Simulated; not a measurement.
# GaH3O2: molecular dynamics (part 1 of 3)

The run: molecular dynamics of GaH3O2. Method and program: RKS PBE-D4/def2-SVP.

It belongs to a series of runs on one base structure; here: dynamics from the highest image of the converged band. Figures and captions count atoms from 1; the log counts them from 0 in places.

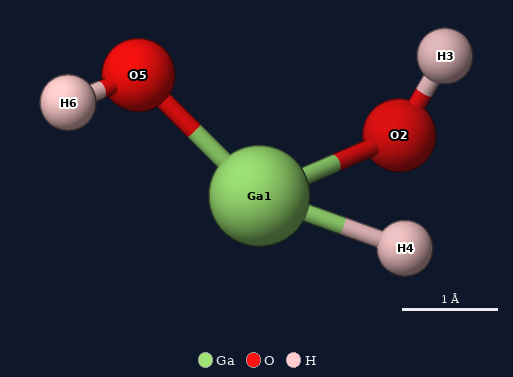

**Figure 1.** The input geometry (ball-and-stick view, seen at a tilt; atoms are numbered from 1 in the order of the input). Sticks mark near contacts. Bond lengths as drawn: Ga–H 1.64 Å, Ga–O 1.81 to 1.97 Å and H–O 0.98 Å.

## Input file
```yaml
crystal:
  periodic: [false, false, false]
  atoms:
    - { symbol: Ga, position_ang: [0.170957, -0.148496, -0.358247] }
    - { symbol: O, position_ang: [0.904093, 0.295866, 1.411013] }
    - { symbol: H, position_ang: [0.689939, -0.24117, 2.206829] }
    - { symbol: H, position_ang: [1.685709, -0.307825, 0.245311] }
    - { symbol: O, position_ang: [-1.633818, -0.250249, -0.303095] }
    - { symbol: H, position_ang: [-2.021881, -0.476227, -1.169913] }
basis:
  gaussian: { orbitals: def2-SVP }
hamiltonian:
  xc: pbe
  dispersion: d4
md:
  timestep: 0.5
  n_steps: 200
  ensemble: nve
  temperature: 300.0
  initial_velocities: maxwell_boltzmann
  seed: 5680
```

Machine: 1 thread of Arm Neoverse V1, 24 GiB of memory available, shared host.

Launch command:
```bash
dft run input.yaml --threads 1 --pin off --max-ram 2048MiB --backend cpu --events-out ev --progress --plain --runs-dir out
```

## Output
```
Engine: dft, aarch64-unknown-linux-gnu
Functional definition: PBE
  parameter kappa = 0.804
  parameter beta = 0.06672455060314922
  exchange = pbe_x(kappa = kappa, mu = beta*pi^2/3)
  correlation = pbe_c(beta = beta)
815 factors; their error is unknown
mean field evaluation 1: about -56484.0556 eV, gradient 8.7e1 eV
mean field evaluation 2: about -56350.1256 eV, gradient 2.3e2 eV
mean field evaluation 4: about -56492.8380 eV, gradient 4.9e1 eV
mean field evaluation 8: about -56497.9746 eV, gradient 3.1e-1 eV
mean field evaluation 16: about -56497.9465 eV, gradient 4.7e-4 eV
mean field -56497.94651990 eV, -2076.2612389228 hartree, gradient 4.7e-5 eV, S^2 0.000000; 0 other end points of the search recorded, 0 dependent functions left out
the calculation of the forces begins
reference -56497.94655507 eV, -2076.2612402153 hartree; 25, 25 occupied and 50, 50 virtual orbitals, 815 factors
md step     0: t =     0.00 fs  T =   300.0 K  F+E_penalty+E_count = -56498.02337429 eV  E_kin = 0.155112 eV  conserved = -56497.86826229 eV  (27 SCF iters)
these checks for a lower state are left out or cut short: starts, cluster_reference, orbital_swaps, neighbouring_geometries, increment
815 factors; their error is unknown
mean field -56497.94072872 eV, -2076.2610261010 hartree, gradient 1.4e-5 eV, S^2 0.000000; 0 other end points of the search recorded, 0 dependent functions left out
the calculation of the forces begins
reference -56497.94076378 eV, -2076.2610273892 hartree; 25, 25 occupied and 50, 50 virtual orbitals, 815 factors
md step     1: t =     0.50 fs  T =   289.1 K  F+E_penalty+E_count = -56498.01762130 eV  E_kin = 0.149501 eV  conserved = -56497.86812025 eV  (28 SCF iters)
[... from here on the SCF iterations and repeated set-up lines of each step are left out, up to the last step ...]
md step     2: t =     1.00 fs  T =   261.6 K  F+E_penalty+E_count = -56498.00291868 eV  E_kin = 0.135240 eV  conserved = -56497.86767856 eV  (26 SCF iters)
md step     3: t =     1.50 fs  T =   230.1 K  F+E_penalty+E_count = -56497.98612068 eV  E_kin = 0.118973 eV  conserved = -56497.86714817 eV  (28 SCF iters)
md step     4: t =     2.00 fs  T =   209.7 K  F+E_penalty+E_count = -56497.97529436 eV  E_kin = 0.108449 eV  conserved = -56497.86684585 eV  (28 SCF iters)
md step     5: t =     2.50 fs  T =   209.0 K  F+E_penalty+E_count = -56497.97502495 eV  E_kin = 0.108068 eV  conserved = -56497.86695686 eV  (28 SCF iters)
md step     6: t =     3.00 fs  T =   224.9 K  F+E_penalty+E_count = -56497.98367607 eV  E_kin = 0.116291 eV  conserved = -56497.86738516 eV  (28 SCF iters)
md step     7: t =     3.50 fs  T =   245.5 K  F+E_penalty+E_count = -56497.99478842 eV  E_kin = 0.126949 eV  conserved = -56497.86783892 eV  (28 SCF iters)
md step     8: t =     4.00 fs  T =   257.9 K  F+E_penalty+E_count = -56498.00140095 eV  E_kin = 0.133341 eV  conserved = -56497.86806030 eV  (28 SCF iters)
md step     9: t =     4.50 fs  T =   255.3 K  F+E_penalty+E_count = -56497.99998564 eV  E_kin = 0.132013 eV  conserved = -56497.86797249 eV  (26 SCF iters)
md step    10: t =     5.00 fs  T =   240.0 K  F+E_penalty+E_count = -56497.99175361 eV  E_kin = 0.124090 eV  conserved = -56497.86766351 eV  (27 SCF iters)
md step    11: t =     5.50 fs  T =   220.7 K  F+E_penalty+E_count = -56497.98142446 eV  E_kin = 0.114135 eV  conserved = -56497.86728956 eV  (27 SCF iters)
md step    12: t =     6.00 fs  T =   208.6 K  F+E_penalty+E_count = -56497.97483555 eV  E_kin = 0.107841 eV  conserved = -56497.86699418 eV  (26 SCF iters)
md step    13: t =     6.50 fs  T =   212.3 K  F+E_penalty+E_count = -56497.97666088 eV  E_kin = 0.109791 eV  conserved = -56497.86687001 eV  (27 SCF iters)
md step    14: t =     7.00 fs  T =   235.8 K  F+E_penalty+E_count = -56497.98888525 eV  E_kin = 0.121932 eV  conserved = -56497.86695337 eV  (27 SCF iters)
md step    15: t =     7.50 fs  T =   276.5 K  F+E_penalty+E_count = -56498.01019872 eV  E_kin = 0.142974 eV  conserved = -56497.86722445 eV  (27 SCF iters)
md step    16: t =     8.00 fs  T =   326.3 K  F+E_penalty+E_count = -56498.03632886 eV  E_kin = 0.168723 eV  conserved = -56497.86760604 eV  (27 SCF iters)
md step    17: t =     8.50 fs  T =   374.0 K  F+E_penalty+E_count = -56498.06132680 eV  E_kin = 0.193364 eV  conserved = -56497.86796318 eV  (27 SCF iters)
md step    18: t =     9.00 fs  T =   409.3 K  F+E_penalty+E_count = -56498.07974553 eV  E_kin = 0.211618 eV  conserved = -56497.86812771 eV  (27 SCF iters, 3 dispersion substeps)
md step    19: t =     9.50 fs  T =   428.0 K  F+E_penalty+E_count = -56498.08925060 eV  E_kin = 0.221279 eV  conserved = -56497.86797169 eV  (28 SCF iters, 3 dispersion substeps)
md step    20: t =    10.00 fs  T =   435.2 K  F+E_penalty+E_count = -56498.09250258 eV  E_kin = 0.224993 eV  conserved = -56497.86750925 eV  (27 SCF iters, 3 dispersion substeps)
md step    21: t =    10.50 fs  T =   444.5 K  F+E_penalty+E_count = -56498.09675974 eV  E_kin = 0.229799 eV  conserved = -56497.86696093 eV  (26 SCF iters, 3 dispersion substeps)
md step    22: t =    11.00 fs  T =   471.6 K  F+E_penalty+E_count = -56498.11047526 eV  E_kin = 0.243830 eV  conserved = -56497.86664490 eV  (26 SCF iters, 3 dispersion substeps)
md step    23: t =    11.50 fs  T =   525.7 K  F+E_penalty+E_count = -56498.13853856 eV  E_kin = 0.271792 eV  conserved = -56497.86674657 eV  (26 SCF iters, 3 dispersion substeps)
md step    24: t =    12.00 fs  T =   604.2 K  F+E_penalty+E_count = -56498.17954174 eV  E_kin = 0.312374 eV  conserved = -56497.86716795 eV  (26 SCF iters, 3 dispersion substeps)
md step    25: t =    12.50 fs  T =   695.5 K  F+E_penalty+E_count = -56498.22721305 eV  E_kin = 0.359593 eV  conserved = -56497.86762011 eV  (26 SCF iters, 3 dispersion substeps)
md step    26: t =    13.00 fs  T =   786.9 K  F+E_penalty+E_count = -56498.27471719 eV  E_kin = 0.406869 eV  conserved = -56497.86784819 eV  (26 SCF iters, 3 dispersion substeps)
md step    27: t =    13.50 fs  T =   871.9 K  F+E_penalty+E_count = -56498.31856342 eV  E_kin = 0.450790 eV  conserved = -56497.86777320 eV  (26 SCF iters, 3 dispersion substeps)
md step    28: t =    14.00 fs  T =   952.5 K  F+E_penalty+E_count = -56498.35995007 eV  E_kin = 0.492473 eV  conserved = -56497.86747731 eV  (26 SCF iters, 3 dispersion substeps)
md step    29: t =    14.50 fs  T =  1037.6 K  F+E_penalty+E_count = -56498.40361416 eV  E_kin = 0.536501 eV  conserved = -56497.86711362 eV  (26 SCF iters, 3 dispersion substeps)
md step    30: t =    15.00 fs  T =  1138.5 K  F+E_penalty+E_count = -56498.45547924 eV  E_kin = 0.588652 eV  conserved = -56497.86682760 eV  (26 SCF iters, 3 dispersion substeps)
md step    31: t =    15.50 fs  T =  1264.1 K  F+E_penalty+E_count = -56498.52033126 eV  E_kin = 0.653613 eV  conserved = -56497.86671868 eV  (25 SCF iters, 3 dispersion substeps)
md step    32: t =    16.00 fs  T =  1418.4 K  F+E_penalty+E_count = -56498.60018321 eV  E_kin = 0.733353 eV  conserved = -56497.86683019 eV  (26 SCF iters, 3 dispersion substeps)
md step    33: t =    16.50 fs  T =  1598.3 K  F+E_penalty+E_count = -56498.69354549 eV  E_kin = 0.826397 eV  conserved = -56497.86714857 eV  (26 SCF iters, 3 dispersion substeps)
md step    34: t =    17.00 fs  T =  1794.9 K  F+E_penalty+E_count = -56498.79565581 eV  E_kin = 0.928057 eV  conserved = -56497.86759852 eV  (26 SCF iters, 3 dispersion substeps)
md step    35: t =    17.50 fs  T =  1995.3 K  F+E_penalty+E_count = -56498.89971808 eV  E_kin = 1.031675 eV  conserved = -56497.86804335 eV  (26 SCF iters, 3 dispersion substeps)
md step    36: t =    18.00 fs  T =  2187.0 K  F+E_penalty+E_count = -56498.99908408 eV  E_kin = 1.130771 eV  conserved = -56497.86831282 eV  (27 SCF iters, 3 dispersion substeps)
md step    37: t =    18.50 fs  T =  2362.7 K  F+E_penalty+E_count = -56499.08987471 eV  E_kin = 1.221596 eV  conserved = -56497.86827896 eV  (27 SCF iters, 3 dispersion substeps)
md step    38: t =    19.00 fs  T =  2523.7 K  F+E_penalty+E_count = -56499.17284053 eV  E_kin = 1.304878 eV  conserved = -56497.86796241 eV  (27 SCF iters, 3 dispersion substeps)
md step    39: t =    19.50 fs  T =  2679.3 K  F+E_penalty+E_count = -56499.25290517 eV  E_kin = 1.385320 eV  conserved = -56497.86758490 eV  (25 SCF iters, 3 dispersion substeps)
md step    40: t =    20.00 fs  T =  2839.9 K  F+E_penalty+E_count = -56499.33579163 eV  E_kin = 1.468340 eV  conserved = -56497.86745196 eV  (25 SCF iters, 3 dispersion substeps)
md step    41: t =    20.50 fs  T =  3009.0 K  F+E_penalty+E_count = -56499.42351579 eV  E_kin = 1.555792 eV  conserved = -56497.86772354 eV  (26 SCF iters, 3 dispersion substeps)
md step    42: t =    21.00 fs  T =  3179.2 K  F+E_penalty+E_count = -56499.51208027 eV  E_kin = 1.643799 eV  conserved = -56497.86828170 eV  (25 SCF iters, 3 dispersion substeps)
md step    43: t =    21.50 fs  T =  3335.2 K  F+E_penalty+E_count = -56499.59324348 eV  E_kin = 1.724411 eV  conserved = -56497.86883251 eV  (25 SCF iters, 3 dispersion substeps)
md step    44: t =    22.00 fs  T =  3461.6 K  F+E_penalty+E_count = -56499.65889794 eV  E_kin = 1.789768 eV  conserved = -56497.86912973 eV  (25 SCF iters, 3 dispersion substeps)
md step    45: t =    22.50 fs  T =  3550.5 K  F+E_penalty+E_count = -56499.70483082 eV  E_kin = 1.835728 eV  conserved = -56497.86910305 eV  (26 SCF iters, 3 dispersion substeps)
md step    46: t =    23.00 fs  T =  3603.3 K  F+E_penalty+E_count = -56499.73188819 eV  E_kin = 1.863052 eV  conserved = -56497.86883666 eV  (25 SCF iters, 3 dispersion substeps)
md step    47: t =    23.50 fs  T =  3628.8 K  F+E_penalty+E_count = -56499.74472185 eV  E_kin = 1.876237 eV  conserved = -56497.86848473 eV  (25 SCF iters, 3 dispersion substeps)
md step    48: t =    24.00 fs  T =  3638.4 K  F+E_penalty+E_count = -56499.74939299 eV  E_kin = 1.881204 eV  conserved = -56497.86818891 eV  (24 SCF iters, 3 dispersion substeps)
md step    49: t =    24.50 fs  T =  3641.9 K  F+E_penalty+E_count = -56499.75106533 eV  E_kin = 1.883017 eV  conserved = -56497.86804804 eV  (25 SCF iters, 3 dispersion substeps)
md step    50: t =    25.00 fs  T =  3644.4 K  F+E_penalty+E_count = -56499.75238726 eV  E_kin = 1.884285 eV  conserved = -56497.86810219 eV  (24 SCF iters, 3 dispersion substeps)
md step    51: t =    25.50 fs  T =  3644.7 K  F+E_penalty+E_count = -56499.75280175 eV  E_kin = 1.884465 eV  conserved = -56497.86833637 eV  (25 SCF iters, 3 dispersion substeps)
md step    52: t =    26.00 fs  T =  3636.3 K  F+E_penalty+E_count = -56499.74881111 eV  E_kin = 1.880138 eV  conserved = -56497.86867353 eV  (25 SCF iters, 3 dispersion substeps)
md step    53: t =    26.50 fs  T =  3609.5 K  F+E_penalty+E_count = -56499.73524795 eV  E_kin = 1.866271 eV  conserved = -56497.86897730 eV  (26 SCF iters, 3 dispersion substeps)
md step    54: t =    27.00 fs  T =  3555.6 K  F+E_penalty+E_count = -56499.70745032 eV  E_kin = 1.838364 eV  conserved = -56497.86908589 eV  (26 SCF iters, 3 dispersion substeps)
md step    55: t =    27.50 fs  T =  3471.5 K  F+E_penalty+E_count = -56499.66376981 eV  E_kin = 1.794882 eV  conserved = -56497.86888742 eV  (26 SCF iters, 3 dispersion substeps)
md step    56: t =    28.00 fs  T =  3362.9 K  F+E_penalty+E_count = -56499.60719926 eV  E_kin = 1.738776 eV  conserved = -56497.86842339 eV  (25 SCF iters, 3 dispersion substeps)
md step    57: t =    28.50 fs  T =  3242.9 K  F+E_penalty+E_count = -56499.54464724 eV  E_kin = 1.676728 eV  conserved = -56497.86791918 eV  (26 SCF iters, 3 dispersion substeps)
md step    58: t =    29.00 fs  T =  3125.2 K  F+E_penalty+E_count = -56499.48353331 eV  E_kin = 1.615876 eV  conserved = -56497.86765743 eV  (26 SCF iters, 3 dispersion substeps)
md step    59: t =    29.50 fs  T =  3016.9 K  F+E_penalty+E_count = -56499.42763344 eV  E_kin = 1.559870 eV  conserved = -56497.86776338 eV  (25 SCF iters, 3 dispersion substeps)
md step    60: t =    30.00 fs  T =  2915.0 K  F+E_penalty+E_count = -56499.37526124 eV  E_kin = 1.507151 eV  conserved = -56497.86811071 eV  (26 SCF iters, 3 dispersion substeps)
md step    61: t =    30.50 fs  T =  2809.6 K  F+E_penalty+E_count = -56499.32112278 eV  E_kin = 1.452681 eV  conserved = -56497.86844153 eV  (25 SCF iters, 3 dispersion substeps)
md step    62: t =    31.00 fs  T =  2691.5 K  F+E_penalty+E_count = -56499.26015588 eV  E_kin = 1.391599 eV  conserved = -56497.86855682 eV  (26 SCF iters, 3 dispersion substeps)
md step    63: t =    31.50 fs  T =  2557.2 K  F+E_penalty+E_count = -56499.19056810 eV  E_kin = 1.322156 eV  conserved = -56497.86841192 eV  (26 SCF iters, 3 dispersion substeps)
md step    64: t =    32.00 fs  T =  2410.9 K  F+E_penalty+E_count = -56499.11459541 eV  E_kin = 1.246507 eV  conserved = -56497.86808875 eV  (26 SCF iters, 3 dispersion substeps)
md step    65: t =    32.50 fs  T =  2262.1 K  F+E_penalty+E_count = -56499.03729109 eV  E_kin = 1.169571 eV  conserved = -56497.86771995 eV  (25 SCF iters, 3 dispersion substeps)
md step    66: t =    33.00 fs  T =  2121.7 K  F+E_penalty+E_count = -56498.96445654 eV  E_kin = 1.097028 eV  conserved = -56497.86742829 eV  (25 SCF iters, 3 dispersion substeps)
md step    67: t =    33.50 fs  T =  1998.6 K  F+E_penalty+E_count = -56498.90067627 eV  E_kin = 1.033380 eV  conserved = -56497.86729658 eV  (26 SCF iters, 3 dispersion substeps)
md step    68: t =    34.00 fs  T =  1896.6 K  F+E_penalty+E_count = -56498.84796687 eV  E_kin = 0.980608 eV  conserved = -56497.86735886 eV  (25 SCF iters, 3 dispersion substeps)
md step    69: t =    34.50 fs  T =  1813.5 K  F+E_penalty+E_count = -56498.80522936 eV  E_kin = 0.937633 eV  conserved = -56497.86759615 eV  (26 SCF iters, 3 dispersion substeps)
md step    70: t =    35.00 fs  T =  1741.9 K  F+E_penalty+E_count = -56498.76858599 eV  E_kin = 0.900654 eV  conserved = -56497.86793229 eV  (26 SCF iters, 3 dispersion substeps)
md step    71: t =    35.50 fs  T =  1671.8 K  F+E_penalty+E_count = -56498.73264100 eV  E_kin = 0.864402 eV  conserved = -56497.86823940 eV  (26 SCF iters, 3 dispersion substeps)
md step    72: t =    36.00 fs  T =  1594.0 K  F+E_penalty+E_count = -56498.69252950 eV  E_kin = 0.824159 eV  conserved = -56497.86837068 eV  (26 SCF iters, 3 dispersion substeps)
md step    73: t =    36.50 fs  T =  1504.6 K  F+E_penalty+E_count = -56498.64617550 eV  E_kin = 0.777940 eV  conserved = -56497.86823535 eV  (25 SCF iters, 3 dispersion substeps)
md step    74: t =    37.00 fs  T =  1407.5 K  F+E_penalty+E_count = -56498.59559640 eV  E_kin = 0.727712 eV  conserved = -56497.86788404 eV  (26 SCF iters, 3 dispersion substeps)
md step    75: t =    37.50 fs  T =  1312.3 K  F+E_penalty+E_count = -56498.54604005 eV  E_kin = 0.678523 eV  conserved = -56497.86751658 eV  (26 SCF iters, 3 dispersion substeps)
md step    76: t =    38.00 fs  T =  1229.3 K  F+E_penalty+E_count = -56498.50295411 eV  E_kin = 0.635599 eV  conserved = -56497.86735532 eV  (26 SCF iters, 3 dispersion substeps)
md step    77: t =    38.50 fs  T =  1162.8 K  F+E_penalty+E_count = -56498.46870391 eV  E_kin = 0.601236 eV  conserved = -56497.86746829 eV  (26 SCF iters, 3 dispersion substeps)
md step    78: t =    39.00 fs  T =  1109.8 K  F+E_penalty+E_count = -56498.44152791 eV  E_kin = 0.573797 eV  conserved = -56497.86773125 eV  (27 SCF iters, 3 dispersion substeps)
md step    79: t =    39.50 fs  T =  1062.6 K  F+E_penalty+E_count = -56498.41734753 eV  E_kin = 0.549406 eV  conserved = -56497.86794145 eV  (26 SCF iters, 3 dispersion substeps)
md step    80: t =    40.00 fs  T =  1015.1 K  F+E_penalty+E_count = -56498.39282319 eV  E_kin = 0.524868 eV  conserved = -56497.86795530 eV  (25 SCF iters, 3 dispersion substeps)
md step    81: t =    40.50 fs  T =   966.8 K  F+E_penalty+E_count = -56498.36761385 eV  E_kin = 0.499870 eV  conserved = -56497.86774384 eV  (26 SCF iters, 3 dispersion substeps)
md step    82: t =    41.00 fs  T =   923.5 K  F+E_penalty+E_count = -56498.34488921 eV  E_kin = 0.477508 eV  conserved = -56497.86738108 eV  (26 SCF iters, 3 dispersion substeps)
md step    83: t =    41.50 fs  T =   895.9 K  F+E_penalty+E_count = -56498.33023524 eV  E_kin = 0.463238 eV  conserved = -56497.86699691 eV  (28 SCF iters, 3 dispersion substeps)
md step    84: t =    42.00 fs  T =   895.3 K  F+E_penalty+E_count = -56498.32964706 eV  E_kin = 0.462922 eV  conserved = -56497.86672544 eV  (25 SCF iters, 3 dispersion substeps)
md step    85: t =    42.50 fs  T =   929.8 K  F+E_penalty+E_count = -56498.34740674 eV  E_kin = 0.480741 eV  conserved = -56497.86666565 eV  (26 SCF iters, 3 dispersion substeps)
md step    86: t =    43.00 fs  T =  1001.2 K  F+E_penalty+E_count = -56498.38449797 eV  E_kin = 0.517642 eV  conserved = -56497.86685620 eV  (26 SCF iters, 3 dispersion substeps)
md step    87: t =    43.50 fs  T =  1103.8 K  F+E_penalty+E_count = -56498.43796706 eV  E_kin = 0.570700 eV  conserved = -56497.86726688 eV  (26 SCF iters, 3 dispersion substeps)
md step    88: t =    44.00 fs  T =  1225.4 K  F+E_penalty+E_count = -56498.50138807 eV  E_kin = 0.633587 eV  conserved = -56497.86780091 eV  (25 SCF iters, 3 dispersion substeps)
md step    89: t =    44.50 fs  T =  1350.2 K  F+E_penalty+E_count = -56498.56639439 eV  E_kin = 0.698086 eV  conserved = -56497.86830884 eV  (27 SCF iters, 3 dispersion substeps)
md step    90: t =    45.00 fs  T =  1462.9 K  F+E_penalty+E_count = -56498.62502157 eV  E_kin = 0.756393 eV  conserved = -56497.86862852 eV  (27 SCF iters, 3 dispersion substeps)
md step    91: t =    45.50 fs  T =  1554.2 K  F+E_penalty+E_count = -56498.67221489 eV  E_kin = 0.803561 eV  conserved = -56497.86865344 eV  (27 SCF iters, 3 dispersion substeps)
md step    92: t =    46.00 fs  T =  1622.7 K  F+E_penalty+E_count = -56498.70741133 eV  E_kin = 0.838999 eV  conserved = -56497.86841227 eV  (27 SCF iters, 3 dispersion substeps)
md step    93: t =    46.50 fs  T =  1674.9 K  F+E_penalty+E_count = -56498.73408001 eV  E_kin = 0.866000 eV  conserved = -56497.86807974 eV  (27 SCF iters, 3 dispersion substeps)
md step    94: t =    47.00 fs  T =  1719.9 K  F+E_penalty+E_count = -56498.75713321 eV  E_kin = 0.889265 eV  conserved = -56497.86786781 eV  (26 SCF iters, 3 dispersion substeps)
md step    95: t =    47.50 fs  T =  1763.6 K  F+E_penalty+E_count = -56498.77976352 eV  E_kin = 0.911877 eV  conserved = -56497.86788629 eV  (27 SCF iters, 3 dispersion substeps)
md step    96: t =    48.00 fs  T =  1805.9 K  F+E_penalty+E_count = -56498.80180348 eV  E_kin = 0.933721 eV  conserved = -56497.86808207 eV  (26 SCF iters, 3 dispersion substeps)
md step    97: t =    48.50 fs  T =  1841.5 K  F+E_penalty+E_count = -56498.82045659 eV  E_kin = 0.952148 eV  conserved = -56497.86830821 eV  (26 SCF iters, 3 dispersion substeps)
md step    98: t =    49.00 fs  T =  1864.5 K  F+E_penalty+E_count = -56498.83246851 eV  E_kin = 0.964043 eV  conserved = -56497.86842502 eV  (26 SCF iters, 3 dispersion substeps)
md step    99: t =    49.50 fs  T =  1872.0 K  F+E_penalty+E_count = -56498.83626218 eV  E_kin = 0.967903 eV  conserved = -56497.86835952 eV  (26 SCF iters, 3 dispersion substeps)
md step   100: t =    50.00 fs  T =  1866.3 K  F+E_penalty+E_count = -56498.83307568 eV  E_kin = 0.964954 eV  conserved = -56497.86812156 eV  (26 SCF iters, 3 dispersion substeps)
md step   101: t =    50.50 fs  T =  1854.8 K  F+E_penalty+E_count = -56498.82681538 eV  E_kin = 0.959026 eV  conserved = -56497.86778898 eV  (26 SCF iters, 3 dispersion substeps)
md step   102: t =    51.00 fs  T =  1847.8 K  F+E_penalty+E_count = -56498.82285155 eV  E_kin = 0.955382 eV  conserved = -56497.86746918 eV  (26 SCF iters, 3 dispersion substeps)
md step   103: t =    51.50 fs  T =  1854.9 K  F+E_penalty+E_count = -56498.82632090 eV  E_kin = 0.959059 eV  conserved = -56497.86726156 eV  (26 SCF iters, 3 dispersion substeps)
```

The PBE-D4/def2-SVP dynamics run behind this (6 atoms in its input) needed 5.2 min of wall time on one thread of Arm Neoverse V1. The machine was shared, and the program was a development build.
